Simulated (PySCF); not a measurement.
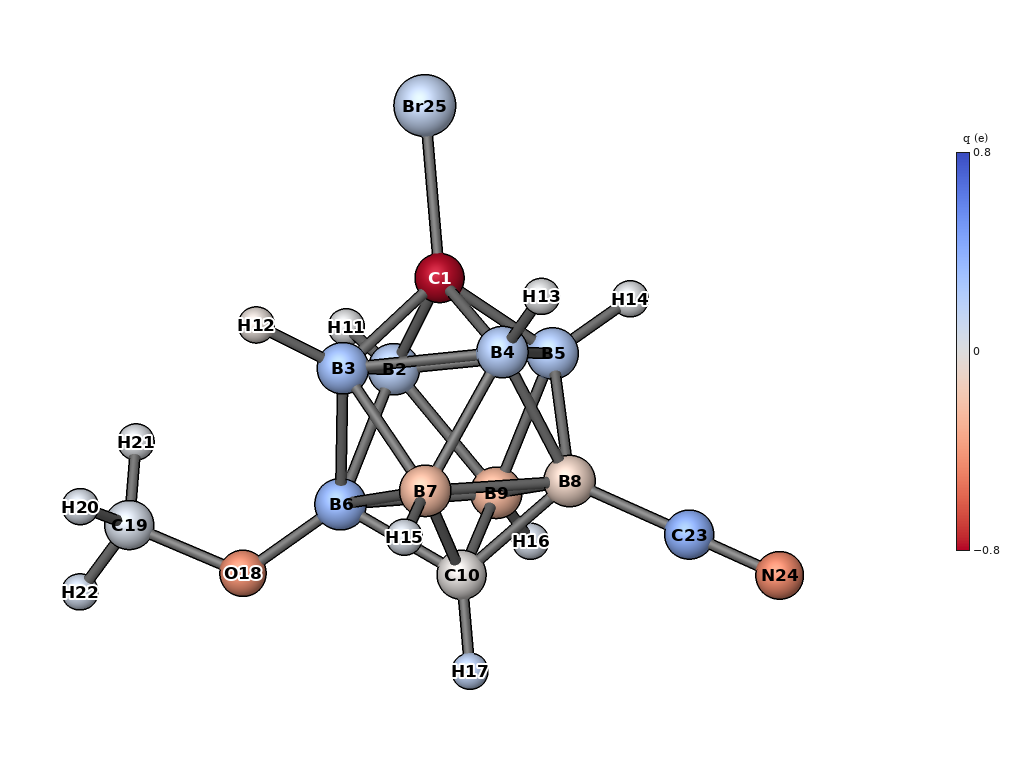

Atoms are coloured by their ESP-fitted charges. The computed structure is the end point of a GFN2-xTB optimisation. No frequency run is at hand to confirm it as a minimum. Properties computed with BHandHLYP/def2-SVP, gas phase (PySCF 2.14.0).

Give the ESP-fitted charges atom by atom.

| atom | value (e) |
| --- | --- |
| C1 | −0.78 |
| B2 | 0.19 |
| B3 | 0.30 |
| B4 | 0.21 |
| B5 | 0.22 |
| B6 | 0.34 |
| B7 | −0.23 |
| B8 | −0.10 |
| B9 | −0.25 |
| C10 | −0.02 |
| H11 | 0.01 |
| H12 | −0.04 |
| H13 | 0.01 |
| H14 | 0.02 |
| H15 | 0.05 |
| H16 | 0.06 |
| H17 | 0.16 |
| O18 | −0.42 |
| C19 | 0.06 |
| H20 | 0.05 |
| H21 | 0.02 |
| H22 | 0.08 |
| C23 | 0.38 |
| N24 | −0.45 |
| Br25 | 0.14 |

The geometry is semi-empirical. Around B, Br such bond lengths and angles can be off by a tenth of an ångström or more and by several degrees, and values that hang on the shape move with them.

Run time: the PySCF run behind this (25 atoms in its input) took 3.8 min on one thread of Arm Neoverse N1, with a peak memory of 0.68 GiB. The host was shared, so the time is rough.
